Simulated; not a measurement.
# C4H4F (SMILES FC1=C[CH+]C1) (charge +1): what the fields show

The calculation's input:

```
crystal:
  periodic: [false, false, false]
  atoms:
    - {symbol: C, position_ang: [-1.015162, -0.475604, 0.658602]}
    - {symbol: C, position_ang: [-1.095081, -1.867856, 0.503347]}
    - {symbol: C, position_ang: [-0.299228, -1.679249, -0.604471]}
    - {symbol: C, position_ang: [0.103259, -0.238086, -0.312659]}
    - {symbol: F, position_ang: [-1.792237, 0.348214, 1.205898]}
    - {symbol: H, position_ang: [-1.710684, -2.672304, 0.908272]}
    - {symbol: H, position_ang: [-0.136600, -2.296850, -1.497497]}
    - {symbol: H, position_ang: [-0.063510, 0.517669, -1.096325]}
    - {symbol: H, position_ang: [1.100572, -0.122333, 0.139046]}
basis:
  gaussian:
    orbitals: def2-TZVPD
total_charge: 1
magnetization:
  spin_polarized: false
hamiltonian:
  xc: {name: PBE0}
output: {forces: true, orbitals: {seedname: orbitals}}
```

Launched as:

```sh
dft run input.yaml --threads 1 --pin off --max-ram 2610MiB --events-out events.jsonl --progress --plain --runs-dir runs
```

Geometry: PBE0-D3(BJ)/def2-SVP.

Computed with isolated molecule in a Gaussian basis; Kohn-Sham density functional theory, functional PBE0.

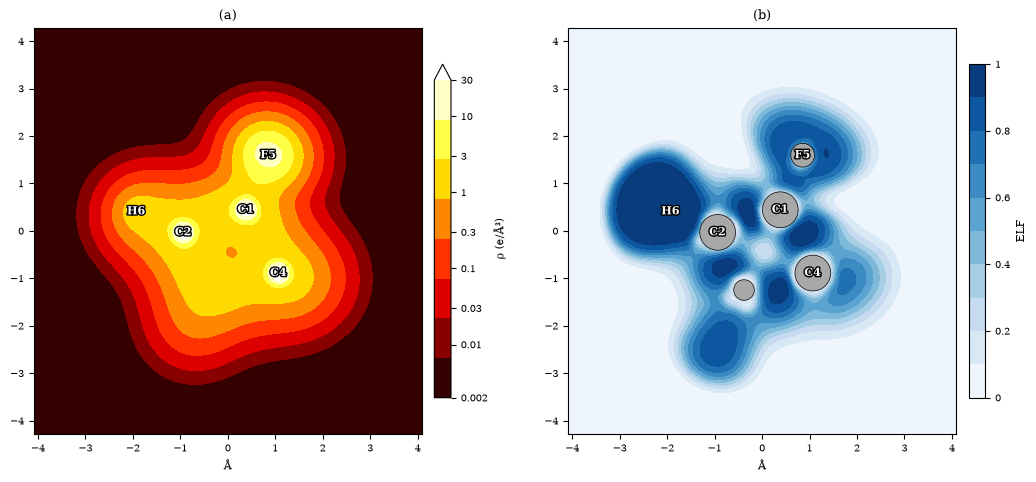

Figure 1. (a) total electron density; (b) electron localisation function on the plane of atoms C1, C2 and H6. Grey discs cover the atomic cores in the ELF map.

**Describe what can be read from this map.**

- The section cuts through C, F and H sites.
- C–F (1.26 Å): ρ is about 2.9 e/Å³ halfway; the ELF peaks at about 0.85 between the atoms: a shared but strongly polarised pair.
- C–C (1.40 Å): ρ at the midpoint is about 2.1 e/Å³; the ELF peaks at about 0.95 between the atoms; a covalent bond.
- C–H (1.09 Å): ρ at the midpoint is about 2.1 e/Å³; the ELF climbs to about 1 towards the hydrogen, as it does in any bond to H; an ordinary covalent bond to hydrogen.
- C–C (1.50 Å): the density is about 1.8 e/Å³ at the midpoint; the ELF peaks at about 0.95 between the atoms; a covalent bond.
- The ELF also peaks beside F5, away from the bonds: lone-pair regions.

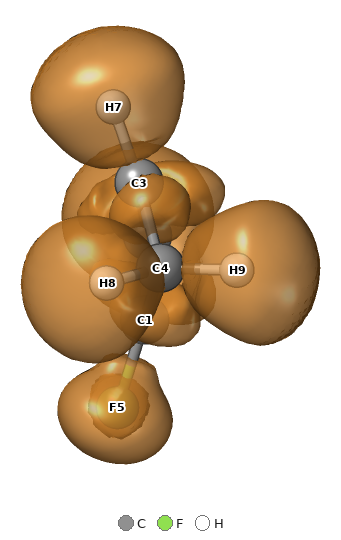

Figure 2. Isosurface of the ELF at 0.75 (orange), seen at an oblique angle. Only the valence region is drawn (cores and ρ < 0.01 e/Å³ removed).

**Where are the electrons localised?**

The ELF exceeds this value in four regions between bonded C–C atoms (shared pairs), four regions around hydrogen nuclei and one region on F in which the atom's valence shell and bonds are merged.


 C–C (1.38 Å): the ELF peaks at about 0.90 between the atoms, as expected for localised, covalent bonding.

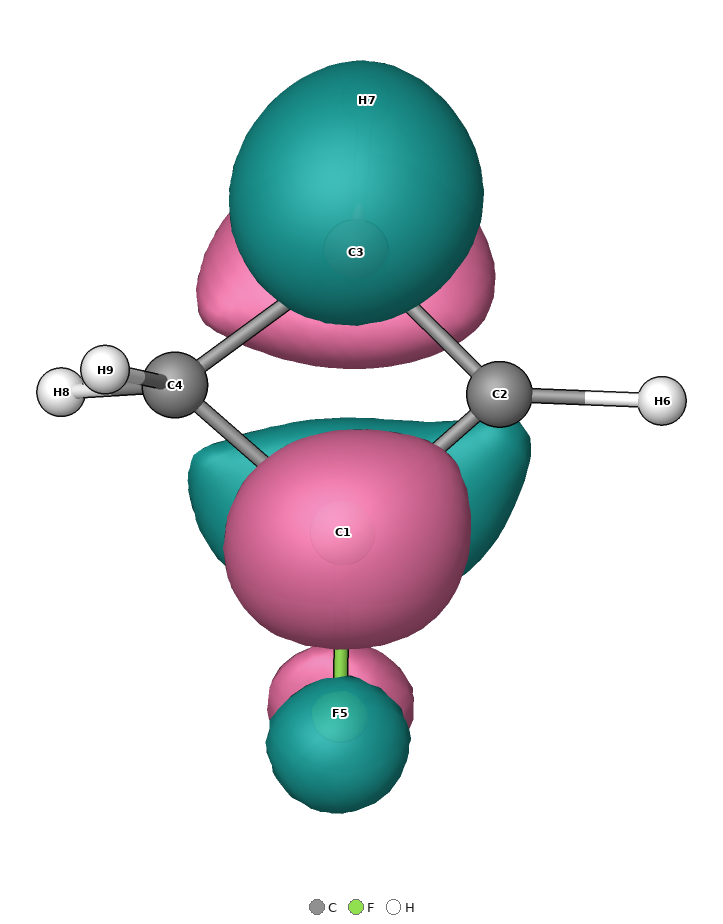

Figure 3. The LUMO at ±0.15 Å⁻³ᐟ² (teal and pink are the two phases), seen across its widest extent.

**Where does this orbital lie, and at what energy?**

By Hirshfeld shares it lies mainly on C3 (about 40 %), C1 (about 30 %), F5 (about 10 %) and C2 (about 10 %). Its energy is −8.80 eV.

Timing: the run behind this (9 atoms in its input) took 8.4 s of wall time on one thread of Intel Xeon Platinum 8488C (Sapphire Rapids). The host was shared, and the program was a development build.
